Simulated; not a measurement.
# How Sr3SiS (model structure) absorbs and reflects light

Aim: the dielectric function of Sr3SiS (model structure), and the optical constants that follow from it. The structure is a model built here, which may or may not match a known phase. It was built so: All O replaced by S and Sn replaced by Si in the Pm-3m structure of Sr3SnO.

Calculated with an electronic-structure code; DFT, PBE, plane-wave PAW, default files, scalar-relativistic, independent-particle optical response without local fields.

## Step 1: The starting structure

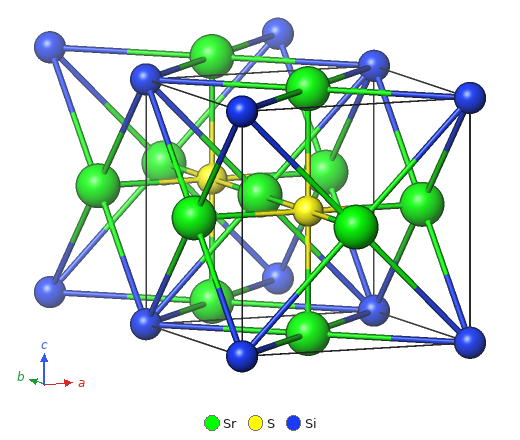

The starting structure, seen slightly off an axis (strontium green, sulfur yellow, silicon blue). 1×2×1 cells are drawn. Some periodic images of atoms are drawn too.

As a file:

```cif
data_structure
_symmetry_space_group_name_H-M 'Pm-3m'
_symmetry_Int_Tables_number 221
_cell_length_a 5.1842
_cell_length_b 5.1842
_cell_length_c 5.1842
_cell_angle_alpha 90.000
_cell_angle_beta 90.000
_cell_angle_gamma 90.000
_cell_volume 139.33
loop_
_atom_site_label
_atom_site_type_symbol
_atom_site_symmetry_multiplicity
_atom_site_Wyckoff_symbol
_atom_site_fract_x
_atom_site_fract_y
_atom_site_fract_z
_atom_site_occupancy
Sr1 Sr 3 c 0.50000 0.50000 0.00000 1
S1 S 1 b 0.50000 0.50000 0.50000 1
Si1 Si 1 a 0.00000 0.00000 0.00000 1
```

## Step 2: Relaxation

Spectra hang on bond lengths, so the cell is first brought to its minimum.

This step: DFT, PBE, plane-wave PAW, default files, scalar-relativistic, relaxation.

The input, input.yaml:

```yaml
crystal:
  lattice:
    - [5.18416203, 0.0, 0.0]
    - [0.0, 5.18416203, 0.0]
    - [0.0, 0.0, 5.18416203]
  atoms:
    - { symbol: Sr, position: [0.5, 0.5, 0.0] }
    - { symbol: Sr, position: [0.5, 0.0, 0.5] }
    - { symbol: Sr, position: [0.0, 0.5, 0.5] }
    - { symbol: S, position: [0.5, 0.5, 0.5] }
    - { symbol: Si, position: [0.0, 0.0, 0.0] }
kpoints:
  mp_grid: { grid: [5, 5, 5] }
scf:
  occupations: { method: fermi_dirac, width: 0.05 }
hamiltonian:
  xc: pbe
  pseudopotentials: { kind: paw }
output:
  forces: true
  stress: true
relax:
  f_tol: 0.02
  max_steps: 50
  cell: {}
```

The run is started by

```sh
$ dft run input.yaml --threads 4 --pin off --max-ram 8192MiB --backend cpu --events-out ev --progress --plain --runs-dir out
```

Numbers of over 12 decimals in the logs are rounded to 6 here.

Output:

```text
Engine: dft, aarch64-unknown-linux-gnu
Pseudopotentials: kind: paw
Pseudopotential: Sr, paw, valence charge 10, recommended cutoff 420 eV (normal), Sr.paw
Pseudopotential: S, paw, valence charge 6, recommended cutoff 420 eV (normal), S.paw
Pseudopotential: Si, paw, valence charge 4, recommended cutoff 420 eV (normal), Si.paw
Functional definition: PBE
  parameter kappa = 0.804
  parameter beta = 0.066725
  exchange = pbe_x(kappa = kappa, mu = beta*pi^2/3)
  correlation = pbe_c(beta = beta)
Crystal: 5 atoms, lattice volume = 139.327 Å³
Basis set: ecut = 420 eV, 2777 PW (Γ), exchange–correlation on 72×72×72 points (8 copies of the dense FFT grid, shifted against one another)
Bands: 25, of which v1, the nominal top of the filled ones, is band 20 counted from 1 (19 counted from 0)
Symmetry: 48 space group operations
Space group: Pm-3m (ITA 221), of the structure as read, at distance tolerance 5.2e-5 Å
k-points: 10 of 125
Non-local potential: Sr, projectors of the file, l = 0: 3, l = 1: 2, l = 2: 2
Non-local potential: S, projectors of the file, l = 0: 2, l = 1: 2, l = 2: 2
Non-local potential: Si, projectors of the file, l = 0: 2, l = 1: 2, l = 2: 2
PAW form: soft (Blöchl's): semilocal exchange-correlation on the pseudo side does not see the compensation charge
PAW one-centre angular grid: Sr, 110 points (default); XC on 64 Gauss nodes
PAW one-centre angular grid: S, 110 points (default); XC on 64 Gauss nodes
PAW one-centre angular grid: Si, 110 points (default); XC on 64 Gauss nodes
Initial density: superposition of atomic densities (neutral atoms: chi_scale 0, normalization atom), corrected by the library's trained network
Initial wavefunctions: pseudopotential atomic-orbital guess
Functional: x = pbe(κ = 0.804, μ = 0.219515), c = pbe(β = 0.066725)
SCF iter   1: F=—  HF=-12173.271525 eV  |F-HF|=—  |Δ(HF+E_count)|=         —  Δρ=4.26e-3  dr2=1.03e-1  ethr=1.77e-3  ⟨swp⟩=11.7  Hψ=3660  notcnv=0  defer=2
automatic band count: the SCF goes on with 30 bands, as 25 were too few: the levels above may hold too much charge
preconditioner: auto → Kerker (q_TF=auto, 2.216 Å⁻¹)  [metal: Δε(μ)=0.106 eV  Ē_g=6.056 eV  σ=0.050 eV  W_gap=0.43  n_scr=26 (ndim 8)  ℏωp=11.8 eV  f_vac=0.000  D(μ)=0.60/eV (n_scr^D=0)]
SCF iter   2: F=—  HF=-12173.248932 eV  |F-HF|=—  |Δ(HF+E_count)|=   2.26e-2  Δρ=2.32e-3  dr2=3.55e-2  ethr=2.57e-4  ⟨swp⟩=2.1  Hψ=419  notcnv=0  defer=9
SCF iter   3: F=—  HF=-12173.237752 eV  |F-HF|=—  |Δ(HF+E_count)|=   1.12e-2  Δρ=8.44e-4  dr2=3.70e-3  ethr=8.88e-5  ⟨swp⟩=2.3  Hψ=428  notcnv=0  defer=10
SCF iter   4: F=—  HF=-12173.236733 eV  |F-HF|=—  |Δ(HF+E_count)|=   1.02e-3  Δρ=2.61e-4  dr2=1.51e-4  ethr=9.26e-6  ⟨swp⟩=2.7  Hψ=428  notcnv=0  defer=10
SCF iter   5: F=—  HF=-12173.236719 eV  |F-HF|=—  |Δ(HF+E_count)|=   1.46e-5  Δρ=6.49e-5  dr2=8.79e-6  ethr=3.78e-7  ⟨swp⟩=2.4  Hψ=419  notcnv=0  defer=10
SCF iter   6: F=—  HF=-12173.236955 eV  |F-HF|=—  |Δ(HF+E_count)|=   2.36e-4  Δρ=1.67e-5  dr2=5.14e-7  ethr=2.20e-8  ⟨swp⟩=2.2  Hψ=460  notcnv=0  defer=14
SCF iter   7: F=-12173.236956 eV  HF=-12173.236956 eV  |F-HF|=9.28e-9  |Δ(HF+E_count)|=   1.92e-7  Δρ=4.40e-6  dr2=3.81e-8  ethr=2.50e-10  ⟨swp⟩=5.0  Hψ=976  notcnv=0
SCF 1 converged in 7 iterations: F = -12173.236956 eV  dr2 = 3.81e-8
  greatest PAW one-centre occupation: 0.987 electrons in one spin orbital (limit 2), on the Sr atom at site 2 (counted from 0), in its partial waves of l = 0
relax step   1: F+E_penalty+E_count = -12173.23695555 eV  Δ(F+E_penalty+E_count) = +0.000e0 eV  max|allowed force component| = 3.261e-30 eV/Å  Δτ_max = 0.0000 Å  P = +12.097 GPa  Ω = 139.327 Å³  (7 SCF iters, dr2 threshold 1.00e-7 eV, accepted)
Crystal: 5 atoms, lattice volume = 160.713 Å³
Basis set: ecut = 420 eV, 3119 PW (Γ), exchange–correlation on 72×72×72 points (8 copies of the dense FFT grid, shifted against one another)
Bands: 30, of which v1, the nominal top of the filled ones, is band 20 counted from 1 (19 counted from 0)
Initial density: handed on by an earlier stage of this run
Initial wavefunctions: those handed on with the density
iter 1 solved again at ethr=2.83e-4 eV; its pass at ethr=3.10e-3 eV (dr2=1.13e-1 eV) is discarded
SCF iter   1: F=—  HF=-12174.221348 eV  |F-HF|=—  |Δ(HF+E_count)|=         —  Δρ=4.55e-3  dr2=1.10e-1  ethr=2.83e-4  ⟨swp⟩=2.1  Hψ=1840  notcnv=0
preconditioner: auto → Resta (q_TF=auto, 2.164 Å⁻¹)  ε∞=4.6  [insulator: Δε(μ)=0.168 eV  Ē_g=5.742 eV  σ=0.050 eV  W_gap=0.67  n_scr=26 (ndim 8)  ℏωp=11.0 eV  f_vac=0.000  D(μ)=0.35/eV (n_scr^D=0)  ε∞_Penn≈4.6]
SCF iter   2: F=—  HF=-12174.197696 eV  |F-HF|=—  |Δ(HF+E_count)|=   2.37e-2  Δρ=1.76e-3  dr2=1.27e-2  ethr=2.76e-4  ⟨swp⟩=2.9  Hψ=473  notcnv=0
SCF iter   3: F=—  HF=-12174.196611 eV  |F-HF|=—  |Δ(HF+E_count)|=   1.08e-3  Δρ=8.21e-4  dr2=1.93e-3  ethr=3.18e-5  ⟨swp⟩=2.0  Hψ=411  notcnv=0
SCF iter   4: F=—  HF=-12174.197072 eV  |F-HF|=—  |Δ(HF+E_count)|=   4.60e-4  Δρ=1.87e-4  dr2=1.19e-4  ethr=4.83e-6  ⟨swp⟩=2.6  Hψ=439  notcnv=0
SCF iter   5: F=—  HF=-12174.197417 eV  |F-HF|=—  |Δ(HF+E_count)|=   3.45e-4  Δρ=5.03e-5  dr2=4.48e-6  ethr=2.99e-7  ⟨swp⟩=2.2  Hψ=384  notcnv=0
SCF iter   6: F=-12174.197419 eV  HF=-12174.197419 eV  |F-HF|=7.12e-8  |Δ(HF+E_count)|=   2.13e-6  Δρ=8.08e-6  dr2=1.47e-7  ethr=1.25e-9  ⟨swp⟩=5.1  Hψ=1035  notcnv=0
SCF 2 converged in 6 iterations: F = -12174.197419 eV  dr2 = 1.47e-7
relax step   2: F+E_penalty+E_count = -12174.19741884 eV  Δ(F+E_penalty+E_count) = -9.605e-1 eV  max|allowed force component| = 2.939e-30 eV/Å  Δτ_max = 0.0000 Å  P = +3.298 GPa  Ω = 160.713 Å³  energy of the carried Pulay correction = -8.789e-4 eV  (6 SCF iters, dr2 threshold 5.00e-7 eV, accepted)
Crystal: 5 atoms, lattice volume = 170.504 Å³
Basis set: ecut = 420 eV, 3287 PW (Γ), exchange–correlation on 72×72×72 points (8 copies of the dense FFT grid, shifted against one another)
iter 1 solved again at ethr=3.24e-5 eV; its pass at ethr=3.10e-3 eV (dr2=1.29e-2 eV) is discarded
SCF iter   1: F=—  HF=-12174.322338 eV  |F-HF|=—  |Δ(HF+E_count)|=         —  Δρ=1.51e-3  dr2=1.27e-2  ethr=3.24e-5  ⟨swp⟩=1.2  Hψ=1754  notcnv=0
preconditioner: auto → Resta (q_TF=auto, 2.143 Å⁻¹)  ε∞=4.6  [insulator: Δε(μ)=0.125 eV  Ē_g=5.617 eV  σ=0.050 eV  W_gap=0.54  n_scr=26 (ndim 8)  ℏωp=10.6 eV  f_vac=0.000  D(μ)=0.44/eV (n_scr^D=0)  ε∞_Penn≈4.6]
SCF iter   2: F=—  HF=-12174.320007 eV  |F-HF|=—  |Δ(HF+E_count)|=   2.33e-3  Δρ=6.40e-4  dr2=1.46e-3  ethr=3.17e-5  ⟨swp⟩=2.0  Hψ=345  notcnv=0
preconditioner: auto → Kerker (q_TF=auto, 2.143 Å⁻¹)  [metal: Δε(μ)=0.102 eV  Ē_g=5.617 eV  σ=0.050 eV  W_gap=0.44  n_scr=26 (ndim 8)  ℏωp=10.6 eV  f_vac=0.000  D(μ)=0.55/eV (n_scr^D=0)]
SCF iter   3: F=—  HF=-12174.320055 eV  |F-HF|=—  |Δ(HF+E_count)|=   4.86e-5  Δρ=3.65e-4  dr2=4.42e-4  ethr=3.64e-6  ⟨swp⟩=2.1  Hψ=344  notcnv=0
SCF iter   4: F=—  HF=-12174.320504 eV  |F-HF|=—  |Δ(HF+E_count)|=   4.49e-4  Δρ=7.41e-5  dr2=1.41e-5  ethr=1.11e-6  ⟨swp⟩=2.5  Hψ=447  notcnv=0
SCF iter   5: F=—  HF=-12174.320506 eV  |F-HF|=—  |Δ(HF+E_count)|=   2.16e-6  Δρ=2.16e-5  dr2=1.32e-6  ethr=3.52e-8  ⟨swp⟩=2.6  Hψ=457  notcnv=0
SCF iter   6: F=-12174.320506 eV  HF=-12174.320506 eV  |F-HF|=7.62e-8  |Δ(HF+E_count)|=   6.58e-8  Δρ=8.53e-6  dr2=2.08e-7  ethr=1.25e-9  ⟨swp⟩=5.0  Hψ=955  notcnv=0
SCF 3 converged in 6 iterations: F = -12174.320506 eV  dr2 = 2.08e-7
  greatest PAW one-centre occupation: 0.987 electrons in one spin orbital (limit 2), on the Sr atom at site 0 (counted from 0), in its partial waves of l = 0
relax step   3: F+E_penalty+E_count = -12174.32050641 eV  Δ(F+E_penalty+E_count) = -1.231e-1 eV  max|allowed force component| = 4.010e-31 eV/Å  Δτ_max = 0.0000 Å  P = +0.871 GPa  Ω = 170.504 Å³  energy of the carried Pulay correction = -1.241e-3 eV  (6 SCF iters, dr2 threshold 5.00e-7 eV, accepted)
[...]
relax step   4: F+E_penalty+E_count = -12174.33175594 eV  Δ(F+E_penalty+E_count) = -1.125e-2 eV  max|allowed force component| = 7.461e-31 eV/Å  Δτ_max = 0.0000 Å  P = -0.162 GPa  Ω = 175.891 Å³  energy of the carried Pulay correction = -1.431e-3 eV  (5 SCF iters, dr2 threshold 5.00e-7 eV, accepted)
[...]
relax step   5: F+E_penalty+E_count = -12174.33224560 eV  Δ(F+E_penalty+E_count) = -4.897e-4 eV  max|allowed force component| = 4.261e-30 eV/Å  Δτ_max = 0.0000 Å  P = -0.001 GPa  Ω = 174.992 Å³  energy of the carried Pulay correction = -1.400e-3 eV  (5 SCF iters, dr2 threshold 6.55e-8 eV, accepted)
Basis set: ecut = 420 eV, 3407 PW (Γ), exchange–correlation on 80×80×80 points (8 copies of the dense FFT grid, shifted against one another)
Initial wavefunctions: pseudopotential atomic-orbital guess (no wavefunctions were taken with the density)
iter 1 solved again at ethr=2.45e-7 eV; its pass at ethr=3.10e-3 eV (dr2=9.78e-5 eV) is discarded
SCF iter   1: F=—  HF=-12174.335227 eV  |F-HF|=—  |Δ(HF+E_count)|=         —  Δρ=1.17e-4  dr2=3.20e-6  ethr=2.45e-7  ⟨swp⟩=3.9  Hψ=2781  notcnv=0
preconditioner: auto → Kerker (q_TF=auto, 2.133 Å⁻¹)  [metal: Δε(μ)=0.126 eV  Ē_g=5.551 eV  σ=0.050 eV  W_gap=0.48  n_scr=26 (ndim 8)  ℏωp=10.5 eV  f_vac=0.000  D(μ)=0.49/eV (n_scr^D=0)]
SCF iter   2: F=—  HF=-12174.335397 eV  |F-HF|=—  |Δ(HF+E_count)|=   1.70e-4  Δρ=6.18e-5  dr2=7.75e-7  ethr=8.00e-9  ⟨swp⟩=2.0  Hψ=471  notcnv=0
SCF iter   3: F=—  HF=-12174.335407 eV  |F-HF|=—  |Δ(HF+E_count)|=   1.00e-5  Δρ=4.12e-6  dr2=7.01e-9  ethr=1.94e-9  ⟨swp⟩=2.0  Hψ=486  notcnv=0
SCF iter   4: F=—  HF=-12174.335407 eV  |F-HF|=—  |Δ(HF+E_count)|=   4.39e-8  Δρ=5.98e-7  dr2=6.69e-10  ethr=1.75e-11  ⟨swp⟩=2.2  Hψ=519  notcnv=0
SCF iter   5: F=—  HF=-12174.335407 eV  |F-HF|=—  |Δ(HF+E_count)|=  2.75e-10  Δρ=1.29e-7  dr2=8.96e-11  ethr=1.67e-12  ⟨swp⟩=3.0  Hψ=540  notcnv=0
SCF iter   6: F=-12174.335407 eV  HF=-12174.335407 eV  |F-HF|=1.82e-12  |Δ(HF+E_count)|=  1.09e-11  Δρ=4.68e-8  dr2=1.36e-11  ethr=1.00e-12  ⟨swp⟩=4.0  Hψ=923  notcnv=0
SCF 6 converged in 6 iterations: F = -12174.335407 eV  dr2 = 1.36e-11
relax step   6: F+E_penalty+E_count = -12174.33540715 eV  Δ(F+E_penalty+E_count) = -3.162e-3 eV  max|allowed force component| = 3.228e-30 eV/Å  Δτ_max = 0.0000 Å  P = +0.020 GPa  Ω = 174.992 Å³  stress off target by 2.03e-2 GPa  SCF on the basis re-selected at this cell (its energy is not comparable with the rows above)  (6 SCF iters)
basis re-selected at this cell: Δ(F+E_penalty+E_count) = -3.162e-3 eV, ΔP = +0.021 GPa vs the last step (what re-selecting the basis moved, of the pressure what is left beyond the Pulay correction that the steps carried, after the strain that the cell walked since its last selection, with what the two solves' SCF thresholds leave and, on support functions, any second-order correction that the steps lacked; it is no measure of the basis error at this ecutwfc). The dense FFT grid was sized anew with the basis: this SCF ran on 40×40×40 points, the steps before it on 36×36×36, so part of this shift can come from that change (see relax.cell in the input reference). [rest of the remark cut]
SCF converged after 6 iterations
Free energy (F): -12174.335407 eV
Harris-Foulkes:  -12174.335407 eV  (|F-HF|=1.82e-12)
Internal energy: -12174.331371 eV  (E = F + TS)
E sigma→0 (E₀):  -12174.333389 eV
Entropy (-TS):   -0.004036 eV (-0.807 meV/atom)
Fermi energy:    6.525588 eV
--- Per-component energies (eV) ---
  E_band       = -364.241059
  E_kinetic    = 879.260957
  E_local      = -2516.695959  (includes V_loc(G=0)·N_el)
  E_nonlocal   = 659.103161
  E_hartree    = 680.421330
  E_xc         = -670.612925
  E_vxc        = -618.071811  (∫ρ·V_xc dr)
  E_paw        = -9196.377068  (= ΣΔE_a)
  E_vpaw       = -128.679987  (= ΣTr[D̂ρ^β])
  E_aug_tail   = 0.000005  (compensation charges beyond the density's cutoff)
  E_ewald      = -2009.430872
  E_smearing   = -0.004036  (= −TS)
  E_closure    = -0.000000  (closes the sum)
  Σ components = -12174.335407   (vs F -12174.335407, Δ=0.00e0)
--- Forces (eV/Å), atoms counted from 1 ---
  atom   1  Sr     0.00000000    -0.00000000     0.00000000
  atom   2  Sr    -0.00000000     0.00000000    -0.00000000
  atom   3  Sr    -0.00000000     0.00000000     0.00000000
  atom   4  S      0.00000000     0.00000000    -0.00000000
  atom   5  Si    -0.00000000     0.00000000    -0.00000000
  max |Σ_I F_I| component: 7.53e-30 eV/Å
--- Stress (GPa, compression-positive) ---
        0.020315       0.000000      -0.000000
        0.000000       0.020315       0.000000
       -0.000000       0.000000       0.020315
  P = ⅓ Tr σ = 0.0203 GPa (0.203 kbar)
--- Relaxed structure (5 steps of the walk, 5 accepted, 1 SCFs on fresh bases) ---
  F+E_penalty+E_count = -12174.33540715 eV   max|allowed force component| = 3.228e-30 eV/Å   (the final SCF, on the basis selected at the relaxed cell)
  cell:  # Å, volume = 174.9918 Å³
    - [5.593358, 0, 0]
    - [0, 5.593358, 0.0]
    - [0, 0.0, 5.593358]
  atoms:
    - { symbol: Sr, position: [0.500000, 0.500000, 0] }
    - { symbol: Sr, position: [0.500000, 0, 0.500000] }
    - { symbol: Sr, position: [0, 0.500000, 0.500000] }
    - { symbol: S, position: [0.500000, 0.500000, 0.500000] }
    - { symbol: Si, position: [0, 0, 0] }
```

Run time: 4.8 s. Hardware: 4 threads of Arm Neoverse V1, shared host; peak memory 0.46 GiB.

Step by step:

```tsv
step	energy less that of the first step (eV)	largest force component (eV/Å)	pressure (GPa)	volume (Å³)
1	0.0000	0.0000	12.10	139.33
2	-0.9605	0.0000	3.30	160.71
3	-1.0835	0.0000	0.87	170.50
4	-1.0948	0.0000	-0.16	175.89
5	-1.0953	0.0000	0.00	174.99
6*	-1.0985	0.0000	0.02	174.99
```

Relaxation steps marked * repeat the geometry before them on a plane-wave basis chosen anew for their cell, so energy and pressure can jump there.

The run keeps the 48 symmetry operations that it works with, so distortions that break them were not tested.

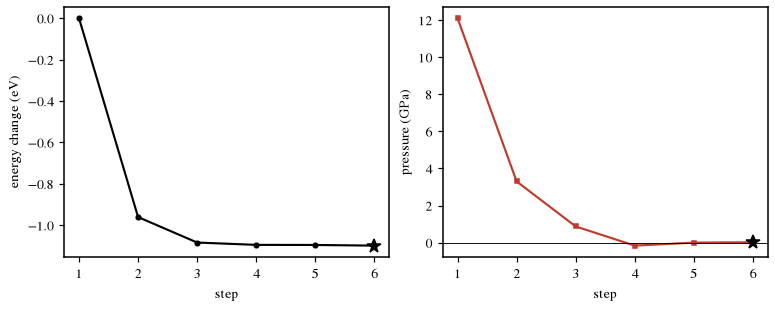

Energy and pressure along the relaxation. Stars mark steps on a basis chosen anew.

```tsv
conventional cell, symmetrised	before	after	change
a (Å)	5.184	5.593	+7.9 %
b (Å)	5.184	5.593	+7.9 %
c (Å)	5.184	5.593	+7.9 %
volume (Å³/atom)	27.87	35.00	+25.6 %
```

The relaxed structure:

```xyz
5
Lattice="5.5934 0.0000 0.0000 0.0000 5.5934 0.0000 0.0000 0.0000 5.5934" Properties=species:S:1:pos:R:3 pbc="T T T"
Sr    2.7967    2.7967    0.0000
Sr    2.7967    0.0000    2.7967
Sr    0.0000    2.7967    2.7967
S     2.7967    2.7967    2.7967
Si    0.0000    0.0000    0.0000
```

The relaxation ends with a pressure of 0.02 GPa.

(Part 1 of 2 ends here.)

[Logs are printed without paths, hosts, clocks, repeated set-up lines and the standing remarks that a program may print on its own settings, such as how far it seeks lower states.]

[Hosts, paths, dates, database ids (printed as entryN), source tags and the programs' standing remarks are cut or masked in the printed files.]
